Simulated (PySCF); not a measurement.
**C4H6N2OS: a tour of settings**

Which settings matter for C4H6N2OS (`COCc1ncsn1`)?

Programs: PySCF 2.14.0, with density-fitted response routines of our own. Each step states its level of theory. These are calculated values for one molecule in the gas phase, unless marked as measured. Atoms count from 0, in the outputs and in this text.

### 1 The starting structure

14 atoms, charge 0, multiplicity 1; geometry from: GFN2-xTB.

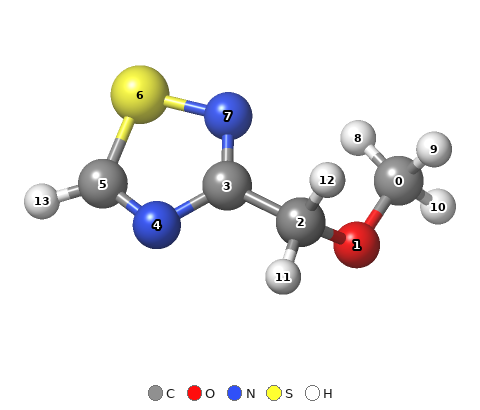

As it starts; carbon grey, oxygen red, nitrogen blue, sulfur yellow, hydrogen white, atoms numbered.

### 2 Shielding tensors: PBE0/pcSseg-1

The job: settings as JSON, then the geometry in Å.

```
{"job": {"kind": "nmr", "xc": "PBE0", "basis": "pcSseg-1"}, "charge": 0, "multiplicity": 1}
C     -2.185994     0.209692     0.395090
O     -1.487972    -0.904553    -0.109879
C     -0.431403    -0.574889    -0.976876
C      0.764869    -0.033324    -0.251247
N      1.903106    -0.759771    -0.169037
C      2.778132    -0.118325     0.524912
S      2.178615     1.405624     1.082012
N      0.749550     1.129675     0.348215
H     -1.521525     0.886214     0.941522
H     -2.667968     0.767712    -0.416760
H     -2.943886    -0.187263     1.066836
H     -0.137810    -1.504936    -1.467393
H     -0.763155     0.157272    -1.728888
H      3.764763    -0.473601     0.739330
```

Level: GIAO PBE0/pcSseg-1 NMR shielding, non-relativistic, gas phase.

The run is started by

```console
$ OMP_NUM_THREADS=1 python probes_run.py task.json out
```

One launch serves the whole session: the jobs run in the order shown.

The log of the run:

```text
coarse grid: 12904 points
cycle   1  E = -738.2073575887  dE =  1.507e+00  |g| = 6.043e-01  |ddm| = 3.599e+00
cycle   2  E = -738.1006183317  dE =  1.067e-01  |g| = 9.532e-01  |ddm| = 1.401e+00
cycle   3  E = -738.2790589343  dE = -1.784e-01  |g| = 9.135e-02  |ddm| = 9.289e-01
cycle   4  E = -738.2800269318  dE = -9.680e-04  |g| = 6.230e-02  |ddm| = 1.143e-01
cycle   5  E = -738.2809308285  dE = -9.039e-04  |g| = 1.231e-02  |ddm| = 6.158e-02
cycle   6  E = -738.2809607598  dE = -2.993e-05  |g| = 4.212e-03  |ddm| = 1.171e-02
cycle   7  E = -738.2809643234  dE = -3.564e-06  |g| = 7.506e-04  |ddm| = 3.301e-03
final grid: 122008 points
cycle   8  E = -738.3386470551  dE = -2.176e-05  |g| = 1.321e-02  |ddm| = 2.890e-02
cycle   9  E = -738.3385933348  dE =  5.372e-05  |g| = 2.061e-02  |ddm| = 2.538e-02
cycle  10  E = -738.3386811389  dE = -8.780e-05  |g| = 2.284e-03  |ddm| = 1.786e-02
cycle  11  E = -738.3386823831  dE = -1.244e-06  |g| = 4.656e-04  |ddm| = 2.199e-03
cycle  12  E = -738.3386824231  dE = -4.003e-08  |g| = 1.727e-04  |ddm| = 5.023e-04
cycle  13  E = -738.3386824287  dE = -5.602e-09  |g| = 6.967e-05  |ddm| = 1.985e-04
cycle  14  E = -738.3386824298  dE = -1.114e-09  |g| = 2.811e-05  |ddm| = 8.163e-05
cycle  15  E = -738.3386824300  dE = -1.887e-10  |g| = 4.143e-06  |ddm| = 2.422e-05
converged SCF energy = -738.3386824300

GIAO shielding tensors (ppm)
atom      isotropic    diamagn.    paramagn.     s11        s22        s33       span
  0 C      127.359     245.883    -118.525     93.913    108.373    179.789     85.876
  1 O      309.192     393.542     -84.350    263.419    313.518    350.639     87.220
  2 C      114.619     240.685    -126.066     94.656     98.440    150.760     56.104
  3 C        9.555     256.805    -247.249    -53.375      3.098     78.943    132.318
  4 N      -78.697     330.207    -408.904   -335.875   -109.839    209.623    545.498
  5 C        8.229     261.075    -252.846    -91.761      6.047    110.401    202.162
  6 S       57.450    1056.986    -999.535   -174.209    153.405    193.156    367.365
  7 N      -45.233     327.241    -372.474   -257.912    -92.636    214.848    472.760
  8 H       26.789      30.442      -3.653     20.420     28.650     31.297     10.877
  9 H       28.412      28.989      -0.577     24.276     26.608     34.352     10.075
 10 H       28.049      28.523      -0.475     23.939     25.807     34.401     10.462
 11 H       26.082      28.621      -2.539     21.121     25.454     31.671     10.550
 12 H       27.280      29.249      -1.969     24.446     26.626     30.769      6.324
 13 H       22.326      29.742      -7.416     19.623     20.760     26.595      6.972
```

Wall time 23 s (1 thread of Arm Neoverse V2, shared host); peak memory 0.77 GiB.

Shifts follow as δ = σ(reference) − σ, with reference shieldings (ppm) from runs at the same level and on the same kind of geometry: 1H TMS 31.72, 13C TMS 186.9, 15N NH3 267.7, 17O H2O 336.1, 33S CS2 504. The references are single molecules in the gas phase, so shifts against H2O, NH3, PH3, H3PO4 or CFCl3 are not on the usual liquid scales and can be off by tens of ppm. Atoms listed in one row are averaged.

```tsv
atoms	environment	σ (ppm)	δ (ppm)	δ scaled to CDCl3
C5	aromatic CH between two ring heteroatoms	8.2	178.7	168.1
C3	substituted aromatic carbon next to a ring nitrogen	9.6	177.4	171.2
C2	sp3 CH2 bonded to O, on an aromatic ring	114.6	72.3	68.7
C0	methyl carbon bonded to O	127.4	59.6	56.2
H13	hydrogen on an aromatic CH between two ring heteroatoms	22.33	9.39	8.96
H11, H12	hydrogen on an sp3 CH2 bonded to O, on an aromatic ring	26.68	5.04	4.85
H8, H9, H10	hydrogen on a methyl carbon bonded to O	27.75	3.97	3.85
O1	ether oxygen	309.2	26.9	–
N4	pyridine-type nitrogen of an azole	-78.7	346.4	–
N7	pyridine-type nitrogen of an azole	-45.2	313.0	–
S6	aromatic ring sulfur	57	446	–
```

The scaled column applies a straight-line fit of computed shieldings to shifts measured in CDCl3, with any fitted terms for Cl, Br or S neighbours (root-mean-square error 0.16 ppm for H, 1.9 ppm for C).

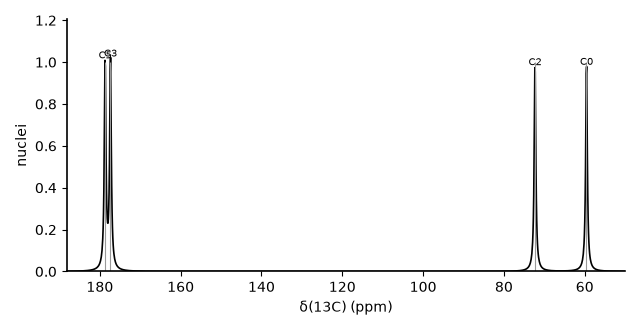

13C lines at the computed shifts, without couplings. Lines are broadened to a width of 0.48 ppm (Lorentzian).

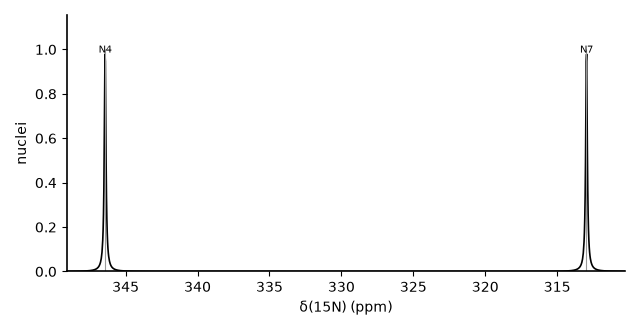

15N lines at the computed shifts, without couplings. Lines are broadened to a width of 0.13 ppm (Lorentzian).

The run also stored atomic charges by several schemes (e):

```tsv
atoms	Mulliken	IAO	Hirshfeld	ESP fit
C0	-0.04	-0.21	-0.05	-0.28
O1	-0.51	-0.38	-0.15	-0.24
C2	0.18	-0.07	0.00	-0.16
C3	0.23	0.20	0.10	0.71
N4	-0.37	-0.29	-0.17	-0.58
C5	-0.05	-0.16	0.00	0.13
S6	0.37	0.48	0.18	0.15
N7	-0.51	-0.47	-0.18	-0.49
```

IAO charges:

C0 -0.21; O1 -0.38; C2 -0.07; C3 0.20; N4 -0.29; C5 -0.16; S6 0.48; N7 -0.47; H8 0.14; H9 0.12; H10 0.16; H11 0.17; H12 0.13; H13 0.19

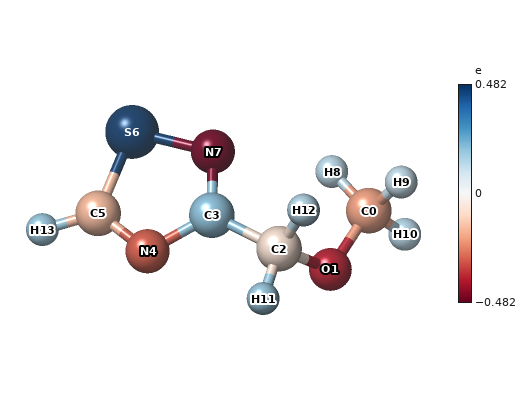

IAO charges, as colours on the atoms.

Mayer bond orders: C0–O1 0.92, O1–C2 0.97, C2–C3 0.95, C3–N4 1.30, N4–C5 1.65, C5–S6 1.20, S6–N7 1.19, N7–C3 1.55.

Ring of atoms C3, N4, C5, S6, N7: NICS(0) -14.2, NICS(1) -13.1, NICS(1)zz -32.7 ppm (means of both faces).

Orbitals, density, ELF and potential are computed afterwards from the orbital file.

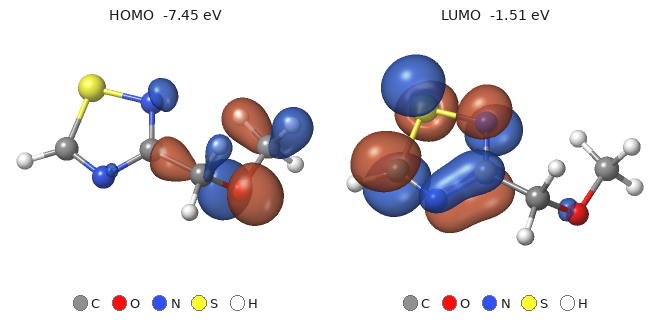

PBE0/pcSseg-1 orbitals near the gap, drawn at the value that encloses 70 % of each; the two colours are the two signs.

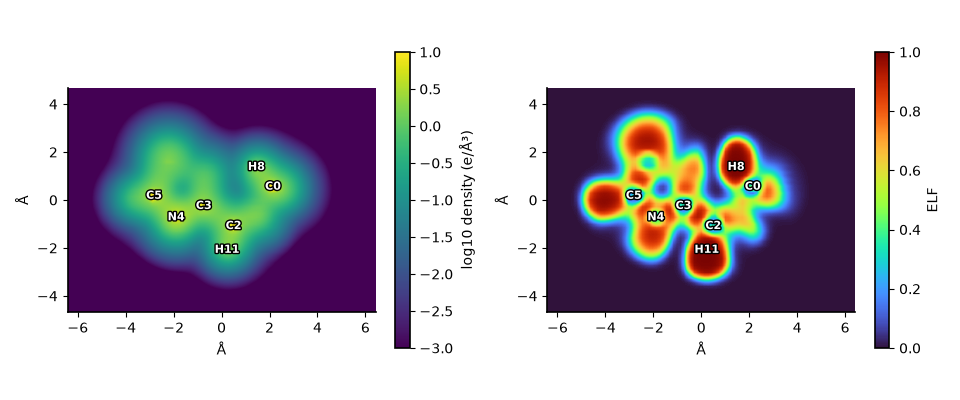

Density (left) and ELF (right) in a plane through or near 7 of the atoms.

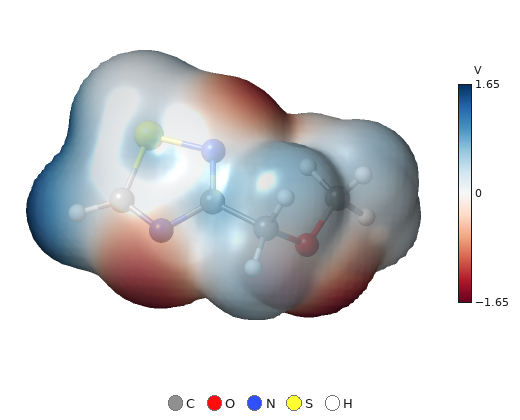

Electrostatic potential on the surface of density 0.002 e/bohr³; red is low, blue high. It runs from -1.51 V near O1 to 1.65 V near H13.

### 3 Excited states and response: PBE0/def2-SVPD

Settings changed since step 2:

```diff
@@ -1,2 +1,2 @@
-{"job": {"kind": "nmr", "xc": "PBE0", "basis": "pcSseg-1"}, "charge": 0, "multiplicity": 1}
+{"job": {"kind": "uv", "xc": "PBE0", "basis": "def2-SVPD", "nstates": 6, "ntriplets": 2}, "charge": 0, "multiplicity": 1}
 C     -2.185994     0.209692     0.395090
```

With the program's defaults for keys left out, this is: TDDFT PBE0/def2-SVPD, vertical, gas phase, core orbitals frozen in the response.

The log of the run:

```text
coarse grid: 12904 points
cycle   1  E = -737.8947368062  dE =  1.436e+00  |g| = 5.693e-01  |ddm| = 5.989e+00
cycle   2  E = -737.7819842760  dE =  1.128e-01  |g| = 9.359e-01  |ddm| = 2.384e+00
cycle   3  E = -737.9629360248  dE = -1.810e-01  |g| = 8.510e-02  |ddm| = 1.538e+00
cycle   4  E = -737.9637580312  dE = -8.220e-04  |g| = 5.970e-02  |ddm| = 2.083e-01
cycle   5  E = -737.9646227103  dE = -8.647e-04  |g| = 1.285e-02  |ddm| = 1.116e-01
cycle   6  E = -737.9646570223  dE = -3.431e-05  |g| = 4.649e-03  |ddm| = 2.610e-02
cycle   7  E = -737.9646613121  dE = -4.290e-06  |g| = 8.806e-04  |ddm| = 7.354e-03
final grid: 122008 points
cycle   8  E = -738.0481729938  dE = -2.199e-05  |g| = 1.247e-02  |ddm| = 9.816e-02
cycle   9  E = -738.0481167256  dE =  5.627e-05  |g| = 2.001e-02  |ddm| = 4.721e-02
cycle  10  E = -738.0482059090  dE = -8.918e-05  |g| = 2.242e-03  |ddm| = 3.233e-02
cycle  11  E = -738.0482071434  dE = -1.234e-06  |g| = 4.331e-04  |ddm| = 4.425e-03
cycle  12  E = -738.0482071808  dE = -3.737e-08  |g| = 1.560e-04  |ddm| = 9.069e-04
cycle  13  E = -738.0482071857  dE = -4.945e-09  |g| = 5.579e-05  |ddm| = 3.446e-04
cycle  14  E = -738.0482071864  dE = -6.628e-10  |g| = 2.991e-05  |ddm| = 1.354e-04
converged SCF energy = -738.0482071864

Static polarisability (au): isotropic 81.154, principal 59.777 82.564 101.122

Singlet excitations
state   eV       nm        f      main configurations
  1   4.8716    254.5   0.00900   H->L 0.87, H-2->L 0.11
  2   5.1356    241.4   0.00057   H-2->L 0.86, H->L 0.10
  3   5.7621    215.2   0.06973   H-1->L 0.84
  4   6.0245    205.8   0.00351   H-3->L 0.58, H-5->L 0.23, H-1->L+1 0.14
  5   6.1696    201.0   0.00331   H-1->L+1 0.62, H->L+1 0.20, H-3->L 0.11
  6   6.3853    194.2   0.01904   H->L+1 0.63, H-1->L+1 0.18, H-2->L+1 0.10

Triplet excitations (Tamm-Dancoff, eV): 3.9865 4.5520
```

Run time: 32 s. Hardware: 1 thread of Arm Neoverse V2, shared host; peak memory 0.84 GiB.

Frontier orbitals and where they lie:

```tsv
orbital	eV	atoms
HOMO−3	-9.11	O1 26 %, N7 16 %, C0 10 %
HOMO−2	-8.45	N4 51 %, N7 20 %, S6 11 %
HOMO−1	-8.11	S6 33 %, C3 16 %, N7 16 %
HOMO	-7.56	O1 56 %, C0 11 %, C2 6 %
LUMO	-1.57	C5 25 %, S6 25 %, N7 19 %
LUMO+1	-0.30	S6 68 %, N7 12 %, C5 8 %
LUMO+2	0.39	N4 26 %, C3 20 %, C5 12 %
```

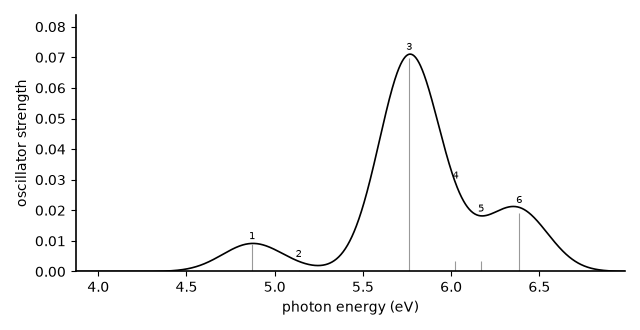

Absorption spectrum from the 6 singlet states computed; above the last one it falls off for lack of states. Lines are broadened to a width of 0.40 eV (Gaussian).

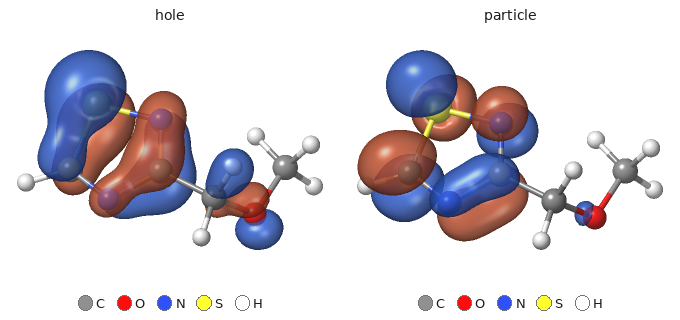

Leading natural transition orbitals of singlet state 3: the electron leaves the hole (left) for the particle orbital (right).

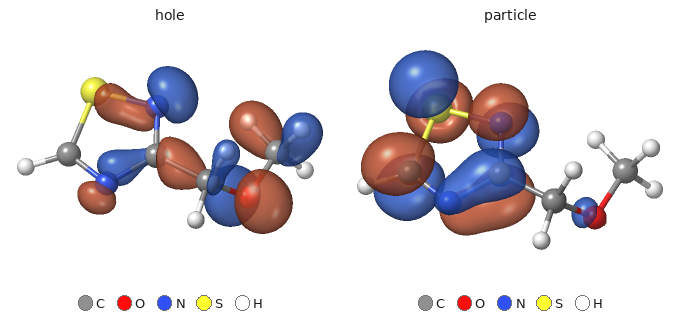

Leading natural transition orbitals of singlet state 1: the electron leaves the hole (left) for the particle orbital (right).

Further results of this job:

```tsv
property	computed
dipole moment (D)	1.92
polarisability (Å³)	12.03
HOMO–LUMO gap (eV)	5.99
−ε(HOMO) (eV)	7.56
```

### 4 Nuclear shieldings: KT2/pcSseg-1

Settings changed since step 3:

```diff
@@ -1,2 +1,2 @@
-{"job": {"kind": "uv", "xc": "PBE0", "basis": "def2-SVPD", "nstates": 6, "ntriplets": 2}, "charge": 0, "multiplicity": 1}
+{"job": {"kind": "nmr", "xc": "KT2", "basis": "pcSseg-1", "pop": false}, "charge": 0, "multiplicity": 1}
 C     -2.185994     0.209692     0.395090
```

Level: GIAO KT2/pcSseg-1 NMR shielding, non-relativistic, gas phase.

The log of the run:

```text
coarse grid: 12904 points
cycle   1  E = -747.4527010197  dE =  1.336e+00  |g| = 7.252e-01  |ddm| = 3.622e+00
cycle   2  E = -746.4635158564  dE =  9.892e-01  |g| = 2.092e+00  |ddm| = 3.089e+00
cycle   3  E = -747.5309435374  dE = -1.067e+00  |g| = 3.496e-01  |ddm| = 2.750e+00
cycle   4  E = -747.5497890492  dE = -1.885e-02  |g| = 2.355e-01  |ddm| = 5.084e-01
cycle   5  E = -747.5584621037  dE = -8.673e-03  |g| = 1.196e-01  |ddm| = 2.479e-01
cycle   6  E = -747.5616847001  dE = -3.223e-03  |g| = 4.183e-02  |ddm| = 1.429e-01
cycle   7  E = -747.5621555153  dE = -4.708e-04  |g| = 8.594e-03  |ddm| = 5.224e-02
cycle   8  E = -747.5621679806  dE = -1.247e-05  |g| = 4.864e-03  |ddm| = 1.329e-02
cycle   9  E = -747.5621734188  dE = -5.438e-06  |g| = 1.754e-03  |ddm| = 6.186e-03
final grid: 122008 points
cycle  10  E = -747.6105846904  dE = -2.716e-04  |g| = 2.239e-02  |ddm| = 5.682e-02
cycle  11  E = -747.6101445558  dE =  4.401e-04  |g| = 4.451e-02  |ddm| = 6.688e-02
cycle  12  E = -747.6106624906  dE = -5.179e-04  |g| = 1.086e-02  |ddm| = 5.737e-02
cycle  13  E = -747.6106930972  dE = -3.061e-05  |g| = 3.013e-03  |ddm| = 1.173e-02
cycle  14  E = -747.6106949533  dE = -1.856e-06  |g| = 9.867e-04  |ddm| = 3.066e-03
cycle  15  E = -747.6106951691  dE = -2.157e-07  |g| = 3.481e-04  |ddm| = 1.038e-03
cycle  16  E = -747.6106951983  dE = -2.922e-08  |g| = 7.177e-05  |ddm| = 3.508e-04
cycle  17  E = -747.6106951995  dE = -1.258e-09  |g| = 1.784e-05  |ddm| = 8.326e-05
cycle  18  E = -747.6106951996  dE = -5.934e-11  |g| = 5.905e-06  |ddm| = 2.146e-05
converged SCF energy = -747.6106951996

GIAO shielding tensors (ppm)
atom      isotropic    diamagn.    paramagn.     s11        s22        s33       span
  0 C      125.015     247.048    -122.033     90.684    105.622    178.738     88.054
  1 O      290.781     393.735    -102.954    237.244    298.177    336.923     99.679
  2 C      112.811     243.088    -130.277     91.027     95.820    151.585     60.557
  3 C       19.249     257.991    -238.743    -31.007     14.236     74.517    105.523
  4 N      -56.605     330.699    -387.304   -282.534    -87.741    200.461    482.995
  5 C       23.815     261.776    -237.961    -62.415     24.113    109.746    172.161
  6 S       97.894    1059.505    -961.611    -95.170    177.966    210.887    306.057
  7 N      -22.745     327.428    -350.173   -208.636    -64.230    204.631    413.266
  8 H       26.675      30.943      -4.268     20.556     28.355     31.115     10.559
  9 H       28.300      29.028      -0.728     24.088     26.664     34.148     10.060
 10 H       27.911      28.595      -0.684     24.016     25.678     34.039     10.023
 11 H       25.879      28.775      -2.896     20.922     25.463     31.253     10.331
 12 H       27.134      29.406      -2.272     24.093     26.663     30.645      6.552
 13 H       22.570      30.178      -7.608     20.209     20.828     26.673      6.464
```

Wall time 26 s (1 thread of Arm Neoverse V2, shared host); peak memory 0.7 GiB.

Key values: δ C3 166.3, C5 161.8, C2 72.8, C0 60.6, H13 9.05, H11 5.12 ppm (means over like atoms).

### 5 Excited states and response: PBE0/Sadlej pVTZ

The job: settings as JSON, then the geometry in Å.

```
{"job": {"kind": "uv", "xc": "PBE0", "basis": "Sadlej pVTZ", "nstates": 6, "ntriplets": 2, "tda": false, "scf": {"max_cycle": 59}}, "charge": 0, "multiplicity": 1}
C     -2.841792     0.272600     0.513617
O     -1.934364    -1.175919    -0.142843
C     -0.560824    -0.747356    -1.269939
C      0.994330    -0.043321    -0.326621
N      2.474038    -0.987702    -0.219748
C      3.611572    -0.153822     0.682386
S      2.832200     1.827311     1.406616
N      0.974415     1.468578     0.452680
H     -1.977983     1.152078     1.223979
H     -3.468358     0.998026    -0.541788
H     -3.827052    -0.243442     1.386887
H     -0.179153    -1.956417    -1.907611
H     -0.992102     0.204454    -2.247554
H      4.894192    -0.615681     0.961129
```

With the program's defaults for keys left out, this is: TDDFT PBE0/Sadlej pVTZ, vertical, gas phase, core orbitals frozen in the response.

The log of the run:

```text
final grid: 122008 points
cycle   1  E = -737.4157300935  dE = -1.117e+00  |g| = 1.036e+00  |ddm| = 4.084e+00
cycle   2  E = -732.1831692940  dE =  5.233e+00  |g| = 3.695e+00  |ddm| = 4.079e+00
cycle   3  E = -737.5152406858  dE = -5.332e+00  |g| = 7.981e-01  |ddm| = 3.582e+00
cycle   4  E = -737.6832350673  dE = -1.680e-01  |g| = 3.715e-01  |ddm| = 1.077e+00
cycle   5  E = -737.6796377818  dE =  3.597e-03  |g| = 3.825e-01  |ddm| = 6.075e-01
cycle   6  E = -737.7153771363  dE = -3.574e-02  |g| = 1.305e-01  |ddm| = 3.996e-01
cycle   7  E = -737.7192338947  dE = -3.857e-03  |g| = 5.568e-02  |ddm| = 1.542e-01
cycle   8  E = -737.7197578672  dE = -5.240e-04  |g| = 3.196e-02  |ddm| = 6.560e-02
cycle   9  E = -737.7200377655  dE = -2.799e-04  |g| = 7.995e-03  |ddm| = 3.220e-02
cycle  10  E = -737.7200512305  dE = -1.346e-05  |g| = 4.280e-03  |ddm| = 1.013e-02
cycle  11  E = -737.7200552064  dE = -3.976e-06  |g| = 2.394e-03  |ddm| = 5.727e-03
cycle  12  E = -737.7200563337  dE = -1.127e-06  |g| = 1.265e-03  |ddm| = 3.189e-03
cycle  13  E = -737.7200568255  dE = -4.918e-07  |g| = 3.250e-04  |ddm| = 1.456e-03
cycle  14  E = -737.7200568525  dE = -2.701e-08  |g| = 2.018e-04  |ddm| = 5.364e-04
cycle  15  E = -737.7200568609  dE = -8.390e-09  |g| = 1.234e-04  |ddm| = 2.660e-04
cycle  16  E = -737.7200568646  dE = -3.733e-09  |g| = 4.048e-05  |ddm| = 1.428e-04
cycle  17  E = -737.7200568645  dE =  1.558e-10  |g| = 5.011e-05  |ddm| = 1.204e-04
cycle  18  E = -737.7200568653  dE = -7.649e-10  |g| = 1.037e-05  |ddm| = 6.544e-05
converged SCF energy = -737.7200568653

Static polarisability (au): isotropic 156.855, principal 98.887 153.439 218.239

Singlet excitations
state   eV       nm        f      main configurations
  1   2.6826    462.2   0.00028   H->L+1 0.90
  2   3.0242    410.0   0.01587   H->L 0.82
  3   3.1544    393.1   0.00083   H-3->L 0.63, H-2->L 0.28
  4   3.2172    385.4   0.00040   H-1->L+1 0.50, H->L+2 0.18, H->L+3 0.16
  5   3.3517    369.9   0.00257   H-1->L 0.67, H->L+3 0.11
  6   3.3919    365.5   0.00067   H-1->L+1 0.39, H->L+2 0.25, H->L+3 0.22

Triplet excitations (Tamm-Dancoff, eV): 1.1817 2.0850
```

It took 49 s on 1 thread of Arm Neoverse V2, shared host; peak memory 0.95 GiB.

The run ended normally, but its values are not to be used for the molecule: all coordinates were scaled by 1.3. Its HOMO lies at -7.25 eV, against -7.56 eV in step 3 (PBE0/def2-SVPD), a different level, so the two don't compare directly.

[end of part 1 of 2]
